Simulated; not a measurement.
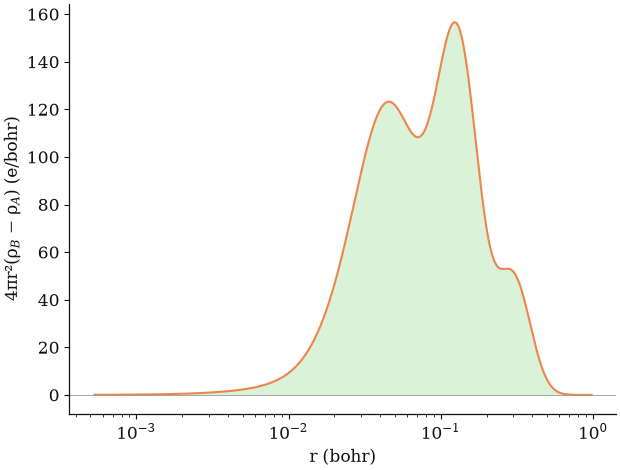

Two charge states of americium were computed: Am⁵⁷⁺ in [Kr] 4d2; Am⁹⁰⁺ in [He] 2s2 2p1. Computed with the in-house radial solver: non-relativistic Kohn-Sham, LDA (Slater exchange, Perdew-Wang correlation), spin-unpolarised, spherical densities, point nucleus.

The plot shows the radial density of run B less that of run A; on the logarithmic r axis, areas aren't charges.

Which run is A and which is B? Where does the charge move?

Answer. A is Am⁹⁰⁺ in [He] 2s2 2p1; B is Am⁵⁷⁺ in [Kr] 4d2. B holds 33 electrons more than A where the difference is positive (most at r = 0.12 bohr) and hardly less anywhere, a net change of +33. The energy of B less that of A is −352.9 keV.

Cost: of two timed runs behind this, the shorter needed 0.02 s of wall time and the longer 0.07 s, on one thread (processor not recorded).
